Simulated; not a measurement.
C2H4AlBClF: molecular dynamics (part 2 of 3)

C2H4AlBClF; RKS BHLYP-D4/STO-3G. One setting was made poor on purpose. It belongs to a series of runs on one base structure; here: dynamics from the start.

Geometry of the input (Å):
```
C  -0.0819  -1.1599  0.1872
C  0.1496  0.3408  0.5293
Cl 0.8130  0.4613  2.2416
Al 0.4860  0.8394  -1.3271
B  -0.8563  1.3396  -0.0561
F  -1.4824  2.3512  0.4781
H  0.8259  -1.7489  0.3416
H  -0.3946  -1.2984  -0.8607
H  -0.8753  -1.5991  0.8004
H  1.4992  0.4228  -2.3316
```

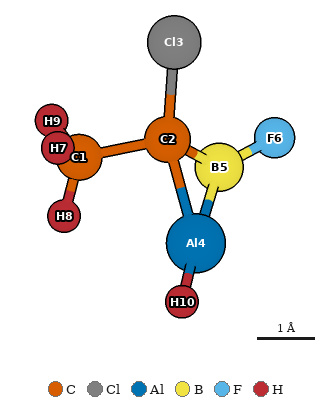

Figure 1. The geometry at step 14 of the log (ball-and-stick view, seen at a tilt; atoms are numbered from 1 in the order of the input).

## Trajectory as extended XYZ, continued
```
10
Properties=species:S:1:pos:R:3:forces:R:3 step=3 time_fs=7.5 energy=-24360.44190 temperature=177.9
C    -0.0831   -1.0994    0.2128    2.2521  -1.0583   1.1411
C     0.1065    0.3804    0.5676    0.6465  -0.4459  -1.1181
Cl    0.8147    0.4429    2.2329    0.0826   0.2860   0.7195
Al    0.4910    0.8419   -1.3386   -0.1378  -0.2959   0.1144
B    -0.8846    1.3025   -0.0669    0.0616   0.6474  -0.2313
F    -1.4569    2.3312    0.4719   -0.6221   0.7711   0.0376
H     0.8849   -1.6275    0.4257   -1.1868   0.1723  -0.2652
H    -0.3258   -1.2865   -0.8159   -0.3814  -0.0749  -1.1807
H    -0.8575   -1.5686    0.8099   -0.3147  -0.1940   0.2058
H     1.5093    0.4265   -2.3854   -0.3999   0.1924   0.5769
10
Properties=species:S:1:pos:R:3:forces:R:3 step=4 time_fs=10.0 energy=-24360.15612 temperature=94.5
C    -0.0656   -1.0880    0.2271   -5.1522   0.7274  -1.9063
C     0.0967    0.3906    0.5701    0.9994  -0.7015  -0.9329
Cl    0.8156    0.4374    2.2321    0.0698   0.3858   0.7602
Al    0.4904    0.8422   -1.3402   -0.1588  -0.3958   0.0681
B    -0.8927    1.2953   -0.0729   -0.0126   0.8726  -0.2387
F    -1.4518    2.3286    0.4702   -0.7182   0.8593   0.0015
H     0.7785   -1.5770    0.4285    4.5436  -2.8322   0.9473
H    -0.3266   -1.2789   -0.8673    0.2345   0.3025   1.3672
H    -0.8743   -1.5801    0.8303    0.6453   0.5586  -0.7109
H     1.5147    0.4299   -2.3884   -0.4509   0.2234   0.6444
10
Properties=species:S:1:pos:R:3:forces:R:3 step=5 time_fs=12.5 energy=-24360.14088 temperature=139.2
C    -0.0740   -1.0729    0.2320    3.8539  -3.2445   0.0309
C     0.0918    0.3973    0.5679    1.2139  -0.7379  -0.6014
Cl    0.8166    0.4327    2.2325    0.0074   0.5065   0.6972
Al    0.4896    0.8416   -1.3417   -0.8134  -0.0828   0.7257
B    -0.9008    1.2929   -0.0803    0.0791   0.8825  -0.2172
F    -1.4488    2.3288    0.4685   -0.7964   0.9239  -0.0218
H     0.9438   -1.6960    0.4880   -3.2610   1.9520  -1.0198
H    -0.3135   -1.2532   -0.8368    0.0146  -0.0132   0.2108
H    -0.8525   -1.5582    0.8082   -0.5095  -0.1427   0.2383
H     1.4931    0.4466   -2.3528    0.2114  -0.0438  -0.0426
10
Properties=species:S:1:pos:R:3:forces:R:3 step=6 time_fs=15.0 energy=-24360.22725 temperature=201.1
C    -0.0631   -1.0741    0.2369    3.1569  -2.5637   1.3264
C     0.0931    0.4004    0.5627    1.2162  -0.6912  -0.3724
Cl    0.8176    0.4288    2.2342   -0.0291   0.5821   0.5923
Al    0.4869    0.8409   -1.3416   -1.2466   0.1920   1.2054
B    -0.9085    1.2954   -0.0889    0.2605   0.6779  -0.0503
F    -1.4485    2.3319    0.4667   -0.8232   0.9314  -0.0474
H     0.9141   -1.6982    0.4865   -2.5333   1.6971  -0.8207
H    -0.2995   -1.2284   -0.7938   -0.3379  -0.4265  -1.5006
H    -0.8612   -1.5448    0.8004   -0.3959  -0.1411   0.2647
H     1.4842    0.4608   -2.3197    0.7325  -0.2581  -0.5973
10
Properties=species:S:1:pos:R:3:forces:R:3 step=7 time_fs=17.5 energy=-24359.79014 temperature=129.9
C    -0.0363   -1.0882    0.2486   -9.4238   3.7925  -3.2023
C     0.1005    0.3999    0.5557    1.0378  -0.6437  -0.2294
Cl    0.8185    0.4259    2.2368   -0.0382   0.6045   0.4638
Al    0.4814    0.8405   -1.3388   -0.4829  -0.0774   0.5044
B    -0.9147    1.3018   -0.0978    0.4248   0.4234   0.2648
F    -1.4507    2.3379    0.4648   -0.7704   0.8214  -0.0909
H     0.7328   -1.5989    0.4359    8.0995  -5.0976   1.9128
H    -0.3056   -1.2290   -0.8406    0.2469  -0.1426   0.9444
H    -0.8936   -1.5399    0.8083    0.7776   0.3573  -0.4943
H     1.5191    0.4595   -2.3224    0.1287  -0.0377  -0.0734
10
Properties=species:S:1:pos:R:3:forces:R:3 step=8 time_fs=20.0 energy=-24359.60276 temperature=408.2
C    -0.0568   -1.0832    0.2441    4.8522  -3.5314  -0.4821
C     0.1131    0.3962    0.5474    0.6452  -0.2320  -0.0205
Cl    0.8194    0.4240    2.2403   -0.1029   0.6329   0.2703
Al    0.4748    0.8400   -1.3348    0.5013  -0.2871  -0.3778
B    -0.9185    1.3105   -0.1051    0.5880   0.2518   0.6039
F    -1.4554    2.3466    0.4626   -0.6649   0.6030  -0.1568
H     1.0361   -1.8045    0.4997   -4.7960   3.1593  -1.1202
H    -0.2971   -1.2382   -0.8308    0.0864  -0.2156   0.1558
H    -0.8794   -1.5136    0.7867   -0.5062  -0.5882   0.6096
H     1.5617    0.4559   -2.3295   -0.6030   0.2073   0.5179
10
Properties=species:S:1:pos:R:3:forces:R:3 step=9 time_fs=22.5 energy=-24359.56476 temperature=380.0
C    -0.0529   -1.0960    0.2372    4.3832  -3.5726   1.1778
C     0.1290    0.3914    0.5391    0.1765  -0.0757   0.0350
Cl    0.8201    0.4232    2.2442   -0.1127   0.5919   0.0897
Al    0.4694    0.8389   -1.3317    0.6550  -0.1866  -0.4473
B    -0.9191    1.3206   -0.1092    0.6976   0.0711   0.8965
F    -1.4622    2.3572    0.4599   -0.5092   0.3362  -0.2295
H     1.0522   -1.8209    0.4965   -4.9406   3.2033  -1.1043
H    -0.2833   -1.2602   -0.8117   -0.1738  -0.3310  -0.8225
H    -0.8956   -1.5225    0.8016    0.3627  -0.1923   0.0417
H     1.5682    0.4648   -2.3056   -0.5387   0.1557   0.3629
10
Properties=species:S:1:pos:R:3:forces:R:3 step=10 time_fs=25.0 energy=-24360.12073 temperature=310.7
C    -0.0270   -1.1267    0.2363   -7.2383   3.1752  -2.1708
C     0.1457    0.3862    0.5310   -0.2946  -0.1256   0.0108
Cl    0.8206    0.4234    2.2482   -0.0720   0.4880  -0.0612
Al    0.4654    0.8373   -1.3296   -0.0079   0.0802   0.1862
B    -0.9158    1.3311   -0.1082    0.7315  -0.0936   1.0781
F    -1.4706    2.3688    0.4564   -0.3233   0.0614  -0.2835
H     0.7721   -1.6453    0.4270    5.9679  -3.7325   1.5811
H    -0.2800   -1.3021   -0.8419    0.0407   0.0238   0.6601
H    -0.8900   -1.5429    0.8190    0.9393   0.2529  -0.5921
H     1.5425    0.4829   -2.2599    0.2567  -0.1298  -0.4087
10
Properties=species:S:1:pos:R:3:forces:R:3 step=11 time_fs=27.5 energy=-24360.49554 temperature=297.7
C    -0.0374   -1.1415    0.2245    0.2891   1.1270  -1.3059
C     0.1609    0.3803    0.5229   -0.7313  -0.0777   0.1571
Cl    0.8210    0.4244    2.2522   -0.0783   0.3912  -0.2381
Al    0.4614    0.8359   -1.3270   -0.2224   0.2509   0.3408
B    -0.9084    1.3411   -0.1012    0.6490  -0.1227   1.1055
F    -1.4800    2.3806    0.4521   -0.1273  -0.2116  -0.3057
H     0.8490   -1.6930    0.4522    0.9465  -0.5051   0.2220
H    -0.2742   -1.3425   -0.8325   -0.1152   0.0146  -0.0124
H    -0.8283   -1.5481    0.8009   -1.2225  -0.6104   0.7968
H     1.5321    0.4933   -2.2388    0.6126  -0.2562  -0.7601
10
Properties=species:S:1:pos:R:3:forces:R:3 step=12 time_fs=30.0 energy=-24360.19484 temperature=188.6
C    -0.0463   -1.1507    0.2061    3.7639  -1.9135   2.2075
C     0.1725    0.3741    0.5156   -0.9697  -0.1104   0.4300
Cl    0.8213    0.4261    2.2558   -0.0941   0.2900  -0.4072
Al    0.4569    0.8351   -1.3238    0.6666   0.0727  -0.5557
B    -0.8974    1.3504   -0.0880    0.4515  -0.0839   0.9663
F    -1.4898    2.3918    0.4468    0.0706  -0.4489  -0.2737
H     0.9826   -1.7709    0.4906   -3.5612   2.1272  -1.1276
H    -0.2753   -1.3821   -0.8239   -0.2602  -0.0789  -0.9147
H    -0.8396   -1.5899    0.8305    0.0961   0.1622  -0.2205
H     1.5584    0.4884   -2.2631   -0.1637  -0.0164  -0.1045
10
Properties=species:S:1:pos:R:3:forces:R:3 step=13 time_fs=32.5 energy=-24360.46364 temperature=316.7
C    -0.0364   -1.1694    0.1988   -0.0495  -1.0233   0.5461
C     0.1792    0.3673    0.5104   -1.0058  -0.1689   0.6789
Cl    0.8214    0.4283    2.2586   -0.0744   0.1686  -0.4969
Al    0.4539    0.8345   -1.3217    1.2264  -0.0993  -1.1892
B    -0.8839    1.3592   -0.0695    0.2358  -0.1090   0.6425
F    -1.4994    2.4015    0.4406    0.2423  -0.5927  -0.1712
H     0.9030   -1.7216    0.4615   -0.8727   0.5124  -0.4518
H    -0.2920   -1.4264   -0.8700    0.1963   0.4693   0.9352
H    -0.8453   -1.6220    0.8469    0.8387   0.6818  -0.9179
H     1.5750    0.4825   -2.2936   -0.7373   0.1611   0.4243
10
Properties=species:S:1:pos:R:3:forces:R:3 step=14 time_fs=35.0 energy=-24359.84063 temperature=320.9
C    -0.0267   -1.1933    0.1942   -7.8464   5.5103  -2.9170
C     0.1809    0.3596    0.5087   -0.8555  -0.2783   0.8430
Cl    0.8213    0.4307    2.2606   -0.0449   0.0486  -0.5105
Al    0.4536    0.8336   -1.3223    0.7982   0.0638  -0.8720
B    -0.8690    1.3674   -0.0473    0.0596  -0.2376   0.1357
F    -1.5083    2.4094    0.4339    0.3738  -0.6382  -0.0146
H     0.7713   -1.6416    0.4055    8.5296  -4.7815   2.0803
H    -0.2969   -1.4426   -0.8601    0.1683   0.4444   0.6236
H    -0.8007   -1.6133    0.8084   -0.7551  -0.1840   0.4201
H     1.5473    0.4862   -2.2988   -0.4276   0.0525   0.2115
10
Properties=species:S:1:pos:R:3:forces:R:3 step=15 time_fs=37.5 energy=-24359.10066 temperature=635.9
C    -0.0564   -1.1896    0.1750    7.2836  -0.7625   3.3663
C     0.1782    0.3506    0.5112   -0.6856  -0.2685   0.8634
Cl    0.8212    0.4333    2.2618   -0.0431  -0.0247  -0.4661
Al    0.4551    0.8328   -1.3249   -0.2263   0.4739   0.0395
B    -0.8538    1.3743   -0.0244   -0.0361  -0.3048  -0.4472
F    -1.5159    2.4152    0.4271    0.4648  -0.6417   0.1531
H     1.1499   -1.8476    0.4738   -5.5943   2.8157  -1.4506
H    -0.2918   -1.4323   -0.8129   -0.5015  -0.3384  -2.6418
H    -0.8013   -1.6155    0.7950   -1.0887  -0.7160   1.0827
H     1.4942    0.4931   -2.2913    0.4272  -0.2331  -0.4992
10
Properties=species:S:1:pos:R:3:forces:R:3 step=16 time_fs=40.0 energy=-24358.78132 temperature=355.7
C    -0.0494   -1.1897    0.1727    3.6102  -3.4492   1.3771
C     0.1721    0.3402    0.5180   -0.3791  -0.1083   0.8104
Cl    0.8210    0.4358    2.2621   -0.0035  -0.1002  -0.3368
Al    0.4561    0.8332   -1.3273   -0.5550   0.4961   0.3138
B    -0.8388    1.3795   -0.0040   -0.1814  -0.3260  -0.9361
F    -1.5221    2.4190    0.4208    0.5727  -0.6658   0.2993
H     1.1920   -1.8843    0.4550   -5.7330   3.0122  -1.3407
H    -0.3166   -1.4421   -0.9238    0.4471   0.6536   1.7132
H    -0.8671   -1.6607    0.8465    1.6672   0.7606  -1.3554
H     1.4665    0.4860   -2.3137    0.5548  -0.2731  -0.5448
10
Properties=species:S:1:pos:R:3:forces:R:3 step=17 time_fs=42.5 energy=-24360.38394 temperature=1078.9
C    -0.0240   -1.2072    0.1773   -2.3036   0.5006  -1.1852
C     0.1641    0.3292    0.5289   -0.0436   0.0588   0.5562
Cl    0.8209    0.4381    2.2619    0.0547  -0.1640  -0.1363
Al    0.4559    0.8346   -1.3291    0.0670   0.1759  -0.2186
B    -0.8249    1.3829    0.0111   -0.4369  -0.3737  -1.1634
F    -1.5265    2.4207    0.4155    0.7105  -0.7003   0.3807
H     0.8887   -1.7395    0.3554    0.8502  -0.4799   0.2394
H    -0.3147   -1.4129   -0.9320    0.4288   0.6007   2.0742
H    -0.8329   -1.6602    0.8166    0.8603   0.3925  -0.8248
H     1.4721    0.4626   -2.3687   -0.1875  -0.0106   0.2777
10
Properties=species:S:1:pos:R:3:forces:R:3 step=18 time_fs=45.0 energy=-24355.88061 temperature=5755.0
C    -0.0102   -1.2222    0.1760  -27.3916  21.3874  -4.2923
C     0.1559    0.3186    0.5426    0.3710  -0.0150   0.3860
Cl    0.8208    0.4402    2.2614    0.0780  -0.1843   0.0537
Al    0.4558    0.8364   -1.3313    0.4357   0.0738  -0.4548
B    -0.8133    1.3842    0.0198   -0.7096  -0.4371  -1.2714
F    -1.5286    2.4202    0.4113    0.8468  -0.7456   0.4256
H     0.6364   -1.6234    0.2701   30.8626 -18.4233   4.9243
H    -0.2871   -1.3476   -0.8160   -1.0377  -0.2345  -2.6430
H    -0.7473   -1.6362    0.7374   -2.8988  -1.5544   2.1378
H     1.4665    0.4385   -2.4070   -0.5565   0.1331   0.7341
10
Properties=species:S:1:pos:R:3:forces:R:3 step=19 time_fs=47.5 energy=-24352.01483 temperature=29165.4
C    -0.1340   -1.1298    0.1532    1.6882   0.6317   3.3464
C     0.1496    0.3078    0.5582   -0.1777  -0.6355   0.6554
Cl    0.8208    0.4419    2.2611    0.0004  -0.1955   0.1645
Al    0.4567    0.8383   -1.3346   -0.0182   0.0271  -0.4357
B    -0.8058    1.3830    0.0214   -0.3607   0.2543  -1.4184
F    -1.5280    2.4173    0.4086    0.7708  -0.9370   0.4304
H     2.2308   -2.6097    0.4795   -2.0471   1.2863  -0.3069
H    -0.3216   -1.2964   -0.8582   -0.4686  -0.5079  -2.7780
H    -0.8351   -1.7052    0.7861    0.7562   0.0239  -0.0367
H     1.4275    0.4225   -2.4015   -0.1433   0.0525   0.3788
10
Properties=species:S:1:pos:R:3:forces:R:3 step=20 time_fs=50.0 energy=-24350.12683 temperature=26691.9
C    -0.2493   -1.0342    0.1471   -1.9561  -2.7746  -1.9183
C     0.1424    0.2939    0.5771   -0.5326   0.5541   0.3917
Cl    0.8208    0.4434    2.2610    0.1233  -0.2813   0.3844
Al    0.4575    0.8404   -1.3388   -0.9279  -0.0366   0.3573
B    -0.8002    1.3833    0.0151   -0.0873   0.8638  -1.1782
F    -1.5250    2.4114    0.4071    0.6027  -0.9896   0.4063
H     3.7030   -3.5192    0.6706   -0.1669   0.1176  -0.0360
H    -0.3841   -1.2756   -1.0666    0.3705   0.9065   3.8943
H    -0.8776   -1.7728    0.8326    1.9092   1.8671  -1.8348
H     1.3800    0.4095   -2.3733    0.6654  -0.2270  -0.4668
10
Properties=species:S:1:pos:R:3:forces:R:3 step=21 time_fs=52.5 energy=-24350.23798 temperature=26650.4
C    -0.3745   -0.9526    0.1314   -0.5017  -2.2033  -2.9251
C     0.1324    0.2828    0.5980   -0.4249   2.0751  -0.0535
Cl    0.8211    0.4443    2.2615    0.1945  -0.3976   0.5124
Al    0.4563    0.8423   -1.3423   -0.7145  -0.0908   0.3446
B    -0.7951    1.3884    0.0022    0.1920   0.8233  -0.7129
F    -1.5200    2.4024    0.4070    0.3333  -0.7593   0.3928
H     5.1652   -4.4217    0.8595   -0.0657   0.0488  -0.0163
H    -0.4244   -1.2006   -1.0420    0.0798   0.6609   3.0717
H    -0.8059   -1.7287    0.7694    0.2924   0.0703  -0.1997
H     1.3723    0.3830   -2.3730    0.6149  -0.2274  -0.4139
10
Properties=species:S:1:pos:R:3:forces:R:3 step=22 time_fs=55.0 energy=-24349.62706 temperature=26337.7
C    -0.5022   -0.8820    0.1011    0.3915   2.3981   5.9787
C     0.1204    0.2821    0.6187   -0.3786   2.8485  -0.6992
Cl    0.8217    0.4446    2.2630    0.1471  -0.5525   0.4791
Al    0.4535    0.8441   -1.3449    0.4801  -0.4016  -0.5531
B    -0.7890    1.3981   -0.0147    0.3994   0.3309  -0.0845
F    -1.5140    2.3909    0.4081   -0.0611  -0.3219   0.3809
H     6.6235   -5.3212    1.0474   -0.0406   0.0304  -0.0096
H    -0.4600   -1.0860   -0.8333    0.0416  -1.7749  -7.9961
H    -0.7168   -1.6804    0.6942   -0.7990  -2.7002   2.0808
H     1.4014    0.3429   -2.3975   -0.1803   0.1432   0.4230
10
Properties=species:S:1:pos:R:3:forces:R:3 step=23 time_fs=57.5 energy=-24349.62370 temperature=26345.4
C    -0.6279   -0.7994    0.1007    0.0478  -5.1619  -1.1966
C     0.1065    0.2957    0.6358   -0.0709   2.9636  -1.2012
Cl    0.8225    0.4439    2.2652    0.1669  -0.6121   0.5166
Al    0.4518    0.8449   -1.3488    0.7499  -1.1645  -0.9421
B    -0.7806    1.4096   -0.0320    0.4895   0.1084   0.2994
F    -1.5082    2.3785    0.4105   -0.4788   0.1772   0.4498
H     8.0793   -6.2189    1.2348   -0.0283   0.0206  -0.0061
H    -0.4931   -1.0775   -1.1032   -0.3519   0.8034   3.1979
H    -0.6754   -1.7937    0.7435   -0.0861   2.5016  -1.8881
H     1.4197    0.3113   -2.3966   -0.4381   0.3638   0.7703
10
Properties=species:S:1:pos:R:3:forces:R:3 step=24 time_fs=60.0 energy=-24349.25330 temperature=25991.1
C    -0.7534   -0.7428    0.0943    2.0044  -3.8531  -1.7312
C     0.0922    0.3241    0.6468   -0.5547   1.6413  -1.9315
Cl    0.8236    0.4422    2.2684    0.0589  -0.6234   0.4257
Al    0.4517    0.8432   -1.3549    0.1757  -1.3369  -0.3932
B    -0.7695    1.4218   -0.0477    0.3219   0.1950   0.6465
F    -1.5040    2.3666    0.4142   -0.7935   0.6680   0.4445
H     9.5335   -7.1154    1.4218   -0.0204   0.0147  -0.0040
H    -0.5472   -1.0209   -1.1813   -0.5424   1.0808   3.8241
H    -0.6392   -1.7570    0.6797   -0.7677   2.0900  -1.4631
H     1.4117    0.3015   -2.3497    0.1176   0.1236   0.1823
```

Timing: the BHLYP-D4/STO-3G dynamics run behind this (10 atoms in its input) took 75 s on one thread of Arm Neoverse V2, with a peak memory of 0.096 GiB. The command was `dft run input.yaml --threads 1 --pin off --max-ram 2048MiB --backend cpu --events-out ev --progress --plain --runs-dir out`. The host was shared with other jobs. The program was a development build.
